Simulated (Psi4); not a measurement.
# B3LYP/6-31G(d) (Cartesian functions) run of C6H12O (n-butyl vinyl ether)

What is the vertical ionisation energy of C6H12O (n-butyl vinyl ether) at B3LYP/6-31G* (Cartesian functions)? 

The calculation is run with Psi4 1.11.

2 further runs of the same task are left out: 2 set aside as unsound or not needed. Runs told in other sessions of the task aren't counted.

## Step 1: The structure to begin with

C6H12O has 19 atoms, charge 0, and is taken as a singlet. As SMILES, `C=COCCCC`. The coordinates come from a PBE0-D4/def2-TZVP relaxation. This is one conformer, not always the lowest.

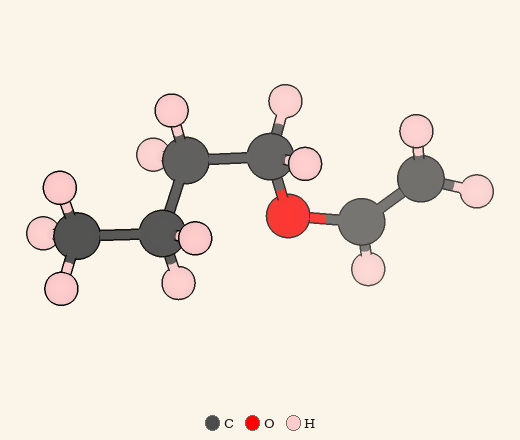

Viewed from a chosen angle; carbon dark grey, oxygen red, hydrogen pink.

## Step 2: The energy at B3LYP/6-31G(d) (Cartesian functions)

run.py reads:

```python
import psi4

psi4.set_memory('2200 MB')
psi4.set_num_threads(1)
psi4.set_output_file('c6h12o.out', False)

m = psi4.geometry("""
0 1
C      3.414240    -0.324870    -0.079960
C      2.455610    -0.400600    -0.999210
O      1.163470    -0.055510    -0.881370
C      0.749550     0.455090     0.372190
C     -0.726340     0.761020     0.303330
C     -1.596260    -0.467940     0.094160
C     -3.074990    -0.130800     0.022050
H      4.411270    -0.647920    -0.344440
H      3.253820     0.044160     0.923460
H      2.654060    -0.775970    -1.997840
H      0.958980    -0.288550     1.153290
H      1.329180     1.357460     0.604070
H     -0.900220     1.483200    -0.502040
H     -1.008790     1.261320     1.236710
H     -1.417060    -1.176540     0.911390
H     -1.284250    -0.974230    -0.823550
H     -3.282730     0.550220    -0.808090
H     -3.683220    -1.026090    -0.124170
H     -3.416330     0.356520     0.940020
symmetry c1
""")

psi4.set_options({
    'reference': 'rks',
    'puream': False,
    'e_convergence': 1e-09,
    'd_convergence': 1e-08,
    'scf_type': 'pk',
    'dft_radial_points': 99,
    'dft_spherical_points': 590,
})

e_tot, wfn = psi4.energy('b3lyp/6-31G*', molecule=m, return_wfn=True)
psi4.oeprop(wfn, 'QUADRUPOLE', 'MULLIKEN_CHARGES', 'MAYER_INDICES')
print(f'b3lyp/6-31G* energy: {e_tot:.10f} Eh')
```

The run is started by

```bash
$ python run.py
```

c6h12o.out:

```text
[...]
  Running in c1 symmetry.
[...]
  Nuclear repulsion =  305.591327957412545
[...]
  Multiplicity = 1
[...]
  Nalpha       = 28
  Nbeta        = 28
[...]
    Number of basis functions: 129
[...]
   @RKS iter   1:  -310.55233679322691   -3.27033e-01   7.59344e-03 DIIS/ADIIS
[...]
   @RKS iter  12:  -311.06002520230078   -5.40012e-12   4.77945e-09 DIIS
[...]
  @RKS Final Energy:  -311.06002520230078
   => Energetics <=
    Nuclear Repulsion Energy =            305.5913279574125454
    One-Electron Energy =               -1025.0670203510089777
    Two-Electron Energy =                 445.3663004955187716
    DFT Exchange-Correlation Energy =     -36.9506333042231390
    Empirical Dispersion Energy =           0.0000000000000000
    VV10 Nonlocal Energy =                  0.0000000000000000
    Total Energy =                       -311.0600252023007783
[...]
 Multipole Moments:
 ------------------------------------------------------------------------------------
     Multipole            Electronic (a.u.)      Nuclear  (a.u.)        Total (a.u.)
 ------------------------------------------------------------------------------------
 L = 1.  Multiply by 2.5417464519 to convert [e a0] to [Debye]
 Dipole X            :          5.5612711           -5.7014125           -0.1401414
 Dipole Y            :         -0.2740204            0.3802469            0.1062265
 Dipole Z            :         -2.6594479            2.9320663            0.2726184
 Magnitude           :                                                    0.3244141
 L = 2.  Multiply by 1.3450342976 to convert [e a0^2] to [Debye ang]
 Quadrupole XX       :      -1009.4316423          976.0455287          -33.3861136
 Quadrupole XY       :         33.1772460          -33.5816360           -0.4043900
[...]
  Mulliken Charges: (a.u.)
   Center  Symbol    Alpha    Beta     Spin     Total
       1     C     3.20193  3.20193  0.00000 -0.40386
       2     C     2.92037  2.92037  0.00000  0.15927
       3     O     4.21944  4.21944  0.00000 -0.43889
       4     C     3.01829  3.01829  0.00000 -0.03658
       5     C     3.13500  3.13500  0.00000 -0.26999
       6     C     3.12446  3.12446  0.00000 -0.24893
       7     C     3.22127  3.22127  0.00000 -0.44255
       8     H     0.43077  0.43077  0.00000  0.13846
       9     H     0.42975  0.42975  0.00000  0.14051
      10     H     0.43084  0.43084  0.00000  0.13833
      11     H     0.43209  0.43209  0.00000  0.13581
[...]
```

On the terminal:

```text
b3lyp/6-31G* energy: -311.0600252023 Eh
```

Run time: 66 s. Hardware: 1 thread of Intel Xeon at 2.60GHz (Ice Lake), shared host; peak memory 0.98 GiB.

## Step 3: The doublet cation, same level

c6h12o.json reads:

```json
{
  "schema_name": "qcschema_input",
  "schema_version": 1,
  "molecule": {
    "schema_name": "qcschema_molecule",
    "schema_version": 2,
    "symbols": ["C", "C", "O", "C", "C", "C", "C", "H", "H", "H", "H", "H", "H", "H", "H", "H", "H", "H", "H"],
    "geometry": [6.45197852, -0.61391533, -0.1511025, 4.64043037, -0.75702429, -1.88823324, 2.19863965, -0.1048987, -1.66554791, 1.41644422, 0.85999546, 0.70333717, -1.37258367, 1.43811938, 0.57321063, -3.01649422, -0.88427844, 0.17793661, -5.81088894, -0.24717618, 0.04166846, 8.33609216, -1.22439135, -0.65089727, 6.14882866, 0.08345031, 1.74508649, 5.01544652, -1.46637078, -3.77537044, 1.81220956, -0.54528047, 2.17940224, 2.51178617, 2.56522763, 1.14152686, -1.70116925, 2.80284179, -0.9487181, -1.90633682, 2.38354936, 2.3370432, -2.6778553, -2.22333837, 1.72227749, -2.42688078, -1.84102788, -1.55628395, -6.20346064, 1.03976511, -1.52706878, -6.96027706, -1.93902908, -0.23464729, -6.45592805, 0.67372516, 1.77638035],
    "molecular_charge": 1,
    "molecular_multiplicity": 2,
    "fix_symmetry": "c1"
  },
  "driver": "energy",
  "model": {
    "method": "b3lyp",
    "basis": "6-31G*"
  },
  "keywords": {
    "reference": "uks",
    "puream": false,
    "e_convergence": 1e-09,
    "d_convergence": 1e-08,
    "scf_type": "pk",
    "dft_radial_points": 99,
    "dft_spherical_points": 590,
    "maxiter": 100
  }
}
```

The run is started by

```bash
$ psi4 --qcschema c6h12o.json -n 1 --memory 2200MB
```

stdout:

```text
[...]
  Running in c1 symmetry.
[...]
  Nuclear repulsion =  305.591328071591306
[...]
  Multiplicity = 2
[...]
  Nalpha       = 28
  Nbeta        = 27
[...]
    Number of basis functions: 129
[...]
   @UKS iter   1:  -310.36445338085923   -1.39150e-01   6.57276e-03 ADIIS/DIIS
[...]
   @UKS iter  16:  -310.74398938049848   -9.26548e-12   6.79724e-09 DIIS
[...]
   @S^2 Observed:                7.604435250E-01
[...]
    Orbital Energies [Eh]
    ---------------------
    Alpha Occupied:
       1A    -19.478387     2A    -10.512882     3A    -10.464695
       4A    -10.437831     5A    -10.339255     6A    -10.315785
       7A    -10.285596     8A     -1.348303     9A     -1.041740
      10A     -0.976282    11A     -0.904308    12A     -0.832385
      13A     -0.788331    14A     -0.762366    15A     -0.738368
      16A     -0.724695    17A     -0.703381    18A     -0.646040
      19A     -0.615751    20A     -0.605231    21A     -0.585528
      22A     -0.567314    23A     -0.530861    24A     -0.520450
      25A     -0.512046    26A     -0.479990    27A     -0.464141
      28A     -0.458862
    Alpha Virtual:
[...]
  @UKS Final Energy:  -310.74398938049848
   => Energetics <=
    Nuclear Repulsion Energy =            305.5913280715913061
    One-Electron Energy =               -1013.7136571573610127
    Two-Electron Energy =                 434.0519912184398095
    DFT Exchange-Correlation Energy =     -36.6736515131685650
    Empirical Dispersion Energy =           0.0000000000000000
    VV10 Nonlocal Energy =                  0.0000000000000000
    Total Energy =                       -310.7439893804984763
  UHF NO Occupations:
  HONO-2 :   26  A 1.9996186
  HONO-1 :   27  A 1.9955773
[...]
 Multipole Moments:
 ------------------------------------------------------------------------------------
     Multipole            Electronic (a.u.)      Nuclear  (a.u.)        Total (a.u.)
 ------------------------------------------------------------------------------------
 L = 1.  Multiply by 2.5417464519 to convert [e a0] to [Debye]
 Dipole X            :          8.7073510           -5.7014125            3.0059384
 Dipole Y            :         -0.5077858            0.3802470           -0.1275388
 Dipole Z            :         -2.8474927            2.9320663            0.0845736
 Magnitude           :                                                    3.0098313
[...]
```

The result, in JSON:

```text
{
 "driver": "energy",
 "model": {
  "method": "b3lyp",
  "basis": "6-31G*"
 },
 "success": true,
 "return_result": -310.7439893804985,
 "properties": {
  "calcinfo_nbasis": 129,
  "calcinfo_nmo": 129,
  "calcinfo_nalpha": 28,
  "calcinfo_nbeta": 27,
  "calcinfo_natom": 19,
  "nuclear_repulsion_energy": 305.5913280715913,
  "return_energy": -310.7439893804985,
  "scf_one_electron_energy": -1013.713657157361,
  "scf_two_electron_energy": 434.0519912184398,
  "scf_xc_energy": -36.673651513168565,
  "scf_dipole_moment": [3.005938435275107, -0.1275388114628797, 0.08457363897168246],
  "scf_total_energy": -310.7439893804985,
  "scf_iterations": 16
 }
}
```

It took 2.1 min on 1 thread of Intel Xeon at 2.60GHz (Ice Lake), shared host; peak memory 0.99 GiB.

## Step 4: Summary of results

Level: B3LYP/6-31G* (Cartesian functions).

| quantity | value |
| --- | --- |
| singlet C6H12O: total energy | -311.06003 Eh |
| singlet C6H12O: dipole moment | 0.82 D |
| singlet C6H12O: HOMO energy | -6.07 eV |
| singlet C6H12O: LUMO energy | 1.33 eV |
| singlet C6H12O: HOMO–LUMO gap | 7.40 eV |
| doublet cation: total energy | -310.74399 Eh |
| doublet cation: HOMO energy (highest over α and β) | -12.46 eV |
| doublet cation: LUMO energy (lowest over α and β) | -11.06 eV |
| doublet cation: ⟨S²⟩ | 0.760 |
| vertical ionisation energy (to the doublet cation) | 8.600 eV |

In words: The vertical ionisation energy comes to 8.60 eV (830 kJ/mol). −ε(HOMO) before ionisation, 6.07 eV, is 2.53 eV below this ionisation energy.
